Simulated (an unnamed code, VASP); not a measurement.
**Cross-check of GeS (GeS monolayer) between VASP and the unnamed code**

Wanted: the spread between two codes on one cell, functional and k mesh. The cell is taken from a series of runs on this material, whose earlier steps may have relaxed or scaled it; both programs get it as it stands.

Calculated with the unnamed code; plane waves, with VASP 6.6.1 beside it; single point at PBE with D3(BJ), spin-orbit coupling and single point at PBE with D3(BJ).

### Step 1. The starting structure

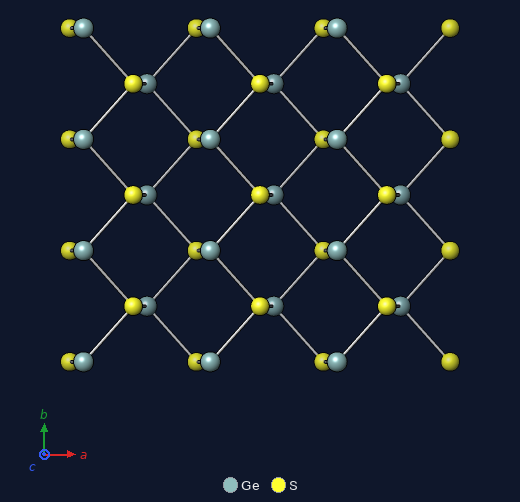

The starting structure, seen from above (germanium teal, sulfur yellow). 3×3×1 cells are drawn. Some periodic images of atoms are drawn too.

The cell holds 4 atoms: 2 Ge and 2 S. Its edges and angles: a = 4.237 Å, b = 3.717 Å, c = 22.000 Å, α = 90.0°, β = 90.0°, γ = 90.0°. Vacuum lies along c.

### Step 2. VASP: single point, PBE with D3(BJ), spin-orbit coupling

With cell and atoms fixed, the geometry can't cause a difference; cores, projectors, grids and the points listed under the comparison can.

Lines of VASP's logs that name or quote its potential files are left out.

INCAR reads:

```
SYSTEM = GeS
PREC = Accurate
ENCUT = 610
EDIFF = 1E-06
NELM = 100
ISMEAR = 0
SIGMA = 0.03
LREAL = .FALSE.
ALGO = Normal
GGA = PE
IVDW = 12
LNONCOLLINEAR = .TRUE.
MAGMOM = 0 0 0 0 0 0 0 0 0 0 0 0
NBANDS = 52
GGA_COMPAT = .FALSE.
LASPH = .TRUE.
LSORBIT = .TRUE.
LORBIT = 11
LWAVE = .FALSE.
LCHARG = .FALSE.
KPAR = 2
ISIF = 0
LDIPOL = .TRUE.
IDIPOL = 3
DIPOL = 0.5 0.5 0.5
LVHAR = .TRUE.
```

POSCAR reads:

```
GeS
1.0
    4.2368663771      0.0000000000      0.0000000000
    0.0000000000      3.7167684553      0.0000000000
    0.0000000000      0.0000000000     22.0000000000
Ge S
2 2
Direct
    0.1144673037      0.0000000000      0.5578900923
    0.6144673037      0.5000000000      0.4421099077
    0.5055326963      0.5000000000      0.5497617411
    0.0055326963      0.0000000000      0.4502382589
```

KPOINTS reads:

```
Automatic mesh
0
Gamma
7 8 1
0 0 0
```

The projector-augmented-wave data sets are Ge_d_GW and S_GW (PBE family, release 64).

Run with:

```console
> mpirun -np 2 vasp_ncl
```

Numbers of over 12 decimals in the logs are rounded to 6 here.

The log of the run:

```text
[banner, memory and clock lines left out]
running    2 mpi-ranks, on    1 nodes
 distrk:  each k-point on    1 cores,    2 groups
 distr:  one band on    1 cores,    1 groups

 POSCAR found type information on POSCAR GeS
 POSCAR found :  2 types and       4 ions
 LDA part: xc-table for (Slater+PW92), standard interpolation
 POSCAR, INCAR and KPOINTS ok, starting setup
 FFT: planning ... GRIDC
 FFT: planning ... GRID_SOFT
 FFT: planning ... GRID
 WAVECAR not read
 entering main loop
       N       E                     dE             d eps       ncg     rms          rms(c)
DAV:   1     0.414024872169E+03    0.41402E+03   -0.18608E+04  4496   0.237E+03
DAV:   2     0.812769931672E+02   -0.33275E+03   -0.31942E+03  4360   0.565E+02
DAV:   3    -0.390076413974E+01   -0.85178E+02   -0.83241E+02  5656   0.265E+02
DAV:   4    -0.179561565837E+02   -0.14055E+02   -0.13955E+02  6608   0.127E+02
DAV:   5    -0.186362431231E+02   -0.68009E+00   -0.67925E+00  5368   0.350E+01    0.764E+00
DAV:   6    -0.182161310820E+02    0.42011E+00   -0.15874E+00  6632   0.129E+01    0.265E+00
DAV:   7    -0.182056673588E+02    0.10464E-01   -0.28934E-01  5380   0.391E+00    0.139E+00
DAV:   8    -0.181958690202E+02    0.97983E-02   -0.31807E-02  6000   0.233E+00    0.364E-01
DAV:   9    -0.181935765148E+02    0.22925E-02   -0.52251E-03  6152   0.937E-01    0.152E-01
DAV:  10    -0.181929586379E+02    0.61788E-03   -0.63565E-04  6336   0.311E-01    0.783E-02
DAV:  11    -0.181915980770E+02    0.13606E-02   -0.91642E-04  4880   0.207E-01    0.353E-02
DAV:  12    -0.181914640785E+02    0.13400E-03   -0.35320E-04  5580   0.102E-01    0.281E-02
DAV:  13    -0.181919781207E+02   -0.51404E-03   -0.22901E-04  4624   0.627E-02    0.185E-02
DAV:  14    -0.181923875036E+02   -0.40938E-03   -0.72000E-05  4432   0.578E-02    0.119E-02
DAV:  15    -0.181927811409E+02   -0.39364E-03   -0.11688E-05  3780   0.214E-02    0.585E-03
DAV:  16    -0.181929906617E+02   -0.20952E-03   -0.10281E-05  3688   0.206E-02    0.361E-03
DAV:  17    -0.181930604669E+02   -0.69805E-04   -0.15464E-06  3624   0.102E-02    0.224E-03
DAV:  18    -0.181931581742E+02   -0.97707E-04   -0.37094E-06  3264   0.804E-03    0.902E-04
DAV:  19    -0.181931733699E+02   -0.15196E-04   -0.55458E-07  3384   0.756E-03    0.554E-04
DAV:  20    -0.181931872543E+02   -0.13884E-04   -0.47867E-07  2972   0.535E-03    0.326E-04
DAV:  21    -0.181931937187E+02   -0.64645E-05   -0.25858E-07  2860   0.412E-03    0.179E-04
DAV:  22    -0.181931949420E+02   -0.12233E-05   -0.64928E-08  2968   0.380E-03    0.139E-04
DAV:  23    -0.181931965518E+02   -0.16097E-05   -0.11342E-07  2592   0.343E-03    0.958E-05
DAV:  24    -0.181931967899E+02   -0.23813E-06   -0.54032E-08  2912   0.356E-03
   1 F= -.19075807E+02 E0= -.19075807E+02  d E =-.103922E-12  mag=    -0.0000    -0.0000     0.0000
```

OUTCAR, selected parts (step 2):

```text
ion  position               nearest neighbor table
   1  0.114  0.000  0.558-   4 2.41   3 2.50   3 2.50
   2  0.614  0.500  0.442-   3 2.41   4 2.50   4 2.50
   3  0.506  0.500  0.550-   2 2.41   1 2.50   1 2.50
   4  0.006  0.000  0.450-   1 2.41   2 2.50   2 2.50

  LATTYP: Found a simple orthorhombic cell.
 ALAT       =     3.7167684553
 B/A-ratio  =     1.1399328282
 C/A-ratio  =     5.9191204038

 Subroutine GETGRP returns: Found  4 space group operations
 (whereof  2 operations were pure point group operations)

The static configuration has the point symmetry C_1h.
 The point group associated with its full space group is C_2v.

 Found     35 irreducible k-points:

   k-points           NKPTS =     35   k-points in BZ     NKDIM =     35   number of bands    NBANDS=     52

   dimension x,y,z NGX =    36 NGY =   30 NGZ =  180
   dimension x,y,z NGXF=    72 NGYF=   60 NGZF=  360

   ENCUT  =  610.0 eV  44.83 Ry    6.70 a.u.   8.53  7.48 44.30*2*pi/ulx,y,z

   NELECT =      40.0000    total number of electrons

 k-points in reciprocal lattice and weights: Automatic mesh
   0.00000000  0.00000000  0.00000000       0.018
   0.14285714  0.00000000  0.00000000       0.018
  -0.14285714  0.00000000  0.00000000       0.018
   0.28571429  0.00000000  0.00000000       0.018
  -0.28571429  0.00000000  0.00000000       0.018
   0.42857143  0.00000000  0.00000000       0.018
  -0.42857143  0.00000000  0.00000000       0.018
   0.00000000  0.12500000  0.00000000       0.036
   0.14285714  0.12500000  0.00000000       0.036
[...]
0.42857143  0.50000000  0.00000000       0.018
  -0.42857143  0.50000000  0.00000000       0.018

 dipolmoment           0.000000      0.000000      0.000000 electrons x Angstroem

 average (electrostatic) potential at core
       1 -37.1442       2 -37.1442       3 -97.4094       4 -97.4094

 E-fermi :  -2.7231

 k-point     1 :       0.0000    0.0000    0.0000
  band No.  band energies     occupation
    ...
     36      -4.5908      1.00000
     37      -4.5034      1.00000
     38      -4.5034      1.00000
     39      -2.9844      1.00000
     40      -2.9844      1.00000
     41      -1.1501      0.00000
     42      -1.1501      0.00000
     43       0.1173      0.00000
     44       0.1173      0.00000
     45       0.8213      0.00000
    ...

 k-point     2 :       0.1429    0.0000    0.0000
  band No.  band energies     occupation
    ...
     36      -4.5104      1.00000
     37      -4.0475      1.00000
     38      -4.0475      1.00000
     39      -3.2258      1.00000
     40      -3.2258      1.00000
     41      -0.9683      0.00000
     42      -0.9683      0.00000
     43       0.2803      0.00000
     44       0.2803      0.00000
     45       0.3430      0.00000
    ...

 k-point     3 :      -0.1429    0.0000    0.0000
  band No.  band energies     occupation
    ...
     36      -4.5104      1.00000
     37      -4.0475      1.00000
     38      -4.0475      1.00000
     39      -3.2258      1.00000
     40      -3.2258      1.00000
     41      -0.9683      0.00000
     42      -0.9683      0.00000
     43       0.2803      0.00000
     44       0.2803      0.00000
     45       0.3430      0.00000
    ...

 Edisp (eV)   -0.88261

  energy-cutoff  :      610.00
  volume of cell :      346.44
      direct lattice vectors                 reciprocal lattice vectors
     4.236866377  0.000000000  0.000000000     0.236023493  0.000000000  0.000000000
     0.000000000  3.716768455  0.000000000     0.000000000  0.269050927  0.000000000
     0.000000000  0.000000000 22.000000000     0.000000000  0.000000000  0.045454545

 POSITION                                       TOTAL-FORCE (eV/Angst)
 -----------------------------------------------------------------------------------
      0.48498      0.00000     12.27358         0.031215      0.000000     -0.041759
      2.60342      1.85838      9.72642         0.031215      0.000000      0.041759
      2.14187      1.85838     12.09476        -0.031215      0.000000     -0.038257
      0.02344      0.00000      9.90524        -0.031215      0.000000      0.038257
 -----------------------------------------------------------------------------------
    total drift:                                0.000242      0.000000      0.000000

  FREE ENERGIE OF THE ION-ELECTRON SYSTEM (eV)
  ---------------------------------------------------
  free  energy   TOTEN  =       -19.0758065405 eV

  energy  without entropy=      -19.0758065405  energy(sigma->0) =      -19.07580654

 vacuum level on the upper side and lower side of the slab         2.030         2.030

 Spin-Orbit-Coupling matrix elements
 Ion:    1  E_soc:     -0.0203740
 Ion:    2  E_soc:     -0.0203740
 Ion:    3  E_soc:     -0.0023318
 Ion:    4  E_soc:     -0.0023318

 total charge
# of ion       s       p       d       tot
------------------------------------------
    1        1.324   0.754  10.014  12.091
    2        1.324   0.754  10.014  12.091
    3        1.342   2.310   0.033   3.686
    4        1.342   2.310   0.033   3.686
--------------------------------------------------
tot          5.332   6.128  20.094  31.554

 magnetization (x)
# of ion       s       p       d       tot
------------------------------------------
    1        0.000   0.000   0.000   0.000
    2        0.000   0.000   0.000   0.000
    3        0.000   0.000   0.000   0.000
    4        0.000   0.000   0.000   0.000
--------------------------------------------------
tot          0.000   0.000   0.000   0.000

 magnetization (y)
# of ion       s       p       d       tot
------------------------------------------
    1        0.000   0.000  -0.000  -0.000
    2       -0.000  -0.000   0.000   0.000
    3        0.000   0.000  -0.000   0.000
    4       -0.000  -0.000   0.000  -0.000
--------------------------------------------------
tot          0.000   0.000   0.000   0.000

 magnetization (z)
# of ion       s       p       d       tot
------------------------------------------
    1        0.000   0.000   0.000   0.000
    2        0.000   0.000   0.000   0.000
    3        0.000   0.000   0.000   0.000
    4        0.000   0.000   0.000   0.000
--------------------------------------------------
tot          0.000   0.000   0.000   0.000

[... 3 further parts left out ...]
```

[end of part 1 of 2]

[Lines on the potential files, build, host, timing and source positions are cut from VASP's logs without a mark.]

[Logs are printed without paths, hosts, clocks, repeated set-up lines and the standing remarks that a program may print on its own settings, such as how far it seeks lower states.]

[Hosts, paths, dates, database ids (printed as entryN), source tags and the programs' standing remarks are cut or masked in the printed files.]
